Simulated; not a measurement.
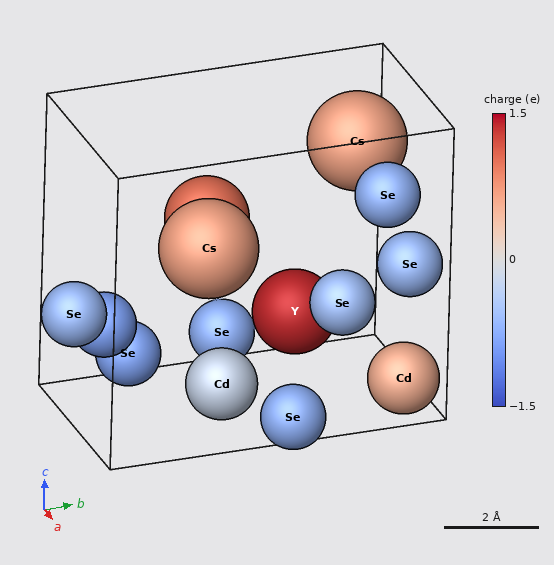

The figure gives a spheres-only picture of the atoms, viewed slightly off an axis. The edges of the simulation cell are marked. The atoms of this CsYCdSe$_{3}$ cell are coloured by their Bader charge.

Electronic-structure method: unnamed code, DFT, PAW plane waves, PBE. Parameters: 420 eV cutoff, a 3×3×3 grid in reciprocal space, Fermi-Dirac smearing of 0.1 eV, no spin polarisation.

Q: Give the charges by element.

A: Most positive: Y; most negative: Se. Charges: about Cs +0.6 e; Y +1.0 to +1.4 e; Cd -0.2 to +0.5 e; Se -0.8 to -0.5 e.

Where the cell comes from: a made-up disordered cell. No relaxation was applied. It was the input of a calculation with the program.

At this level of theory the cell isn't at rest (force components up to 1.1 eV/Å), so its distances can differ from those at equilibrium, the more so the softer the solid.

The run behind this (12 atoms in its input) took 55 s (wall time) on 2 threads (processor not recorded). The program was a development build.
